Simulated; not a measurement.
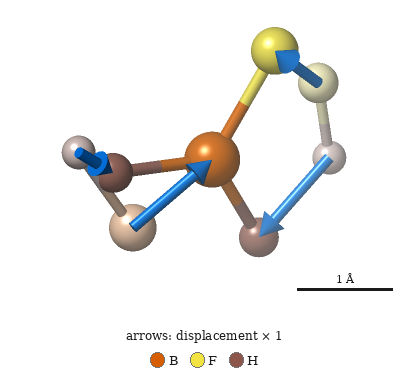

This is a relaxation of BH2F. The starting structure is drawn faded, the final one solid; blue arrows show the displacements, at their true length. The two geometries are superimposed by the best rigid fit.

The picture is a ball-and-stick view, seen at a tilt.

The run was meant to prepare an end point of a later path (reaction) calculation, from a guessed geometry; whether the relaxed structure still is that end point isn't judged here.

Theory: RKS B3LYP-D4/cc-pVDZ. Set-up: no spin polarisation; force threshold 0.03 eV/Å; at most 50 steps.

### What did the optimiser do to the structure, and how much energy did it gain?

After 15 accepted moves (17 points after the start) the energy has fallen by 117.6 kcal/mol. Largest force component: 0.32 eV/Å at the start, 0.0025 eV/Å at the end. The line search rejected the trial steps at points 3, 14 of the run, counted from 0. The largest moves after the best rigid fit, 1.12 Å, are those of B and H atoms. Largest moves by element: H 1.12 Å, B 1.11 Å, F 0.73 Å. Some distances before and after: F–H 0.930 → 2.172 Å, B–F 2.516 → 1.333 Å, B–H 2.385 → 1.207 Å, B–H 1.245 → 1.207 Å. New bonds form, among them: B–F (2.52 → 1.33 Å), B–H (2.39 → 1.21 Å). Bonds break, among them: F–H (0.93 → 2.17 Å).

Limits of the set-up: the start holds two separate molecules, 2.4 Å apart at their closest, whose relative position is a soft coordinate.

The B3LYP-D4/cc-pVDZ relaxation behind this (4 atoms in its input) took 12 s of wall time on one thread of Arm Neoverse V1, with a peak memory of 0.093 GiB. Launch command: `dft run input.yaml --threads 1 --pin off --max-ram 2048MiB --backend cpu --events-out ev --progress --plain --runs-dir out`. The host was shared, so the time is rough. The program was a development build.
